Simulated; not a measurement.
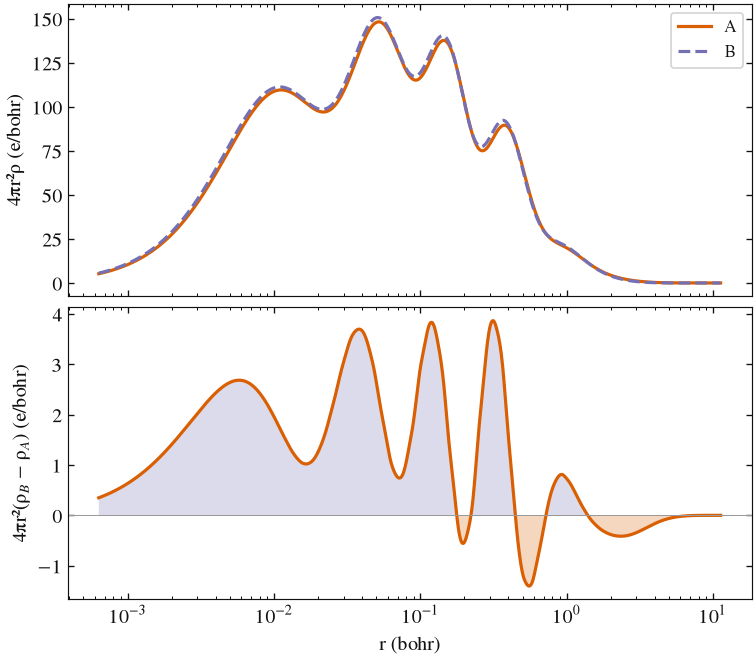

Two nuclei with the same 79 electrons, [Xe] 4f14 5d10 6s1 (high spin), were computed: Au; Hg⁺. Method: scalar-relativistic Kohn-Sham, PBE, spin-polarised, spherical densities, finite nucleus; computed with the in-house radial solver.

The plot shows both radial densities and the radial density of run B less that of run A; on the logarithmic r axis, areas aren't charges.

> Which run is A and which is B? Where does the charge move?

A is Au; B is Hg⁺. B holds 1.2 electrons more than A where the difference is positive (most at r = 0.31 bohr) and 1.2 electrons fewer where it is negative (most at r = 0.55 bohr), with no net change. The larger nuclear charge draws every shell in.

Timing: of two timed runs behind this, the shorter needed 12 s of wall time and the longer 17 s, on one thread (processor not recorded).
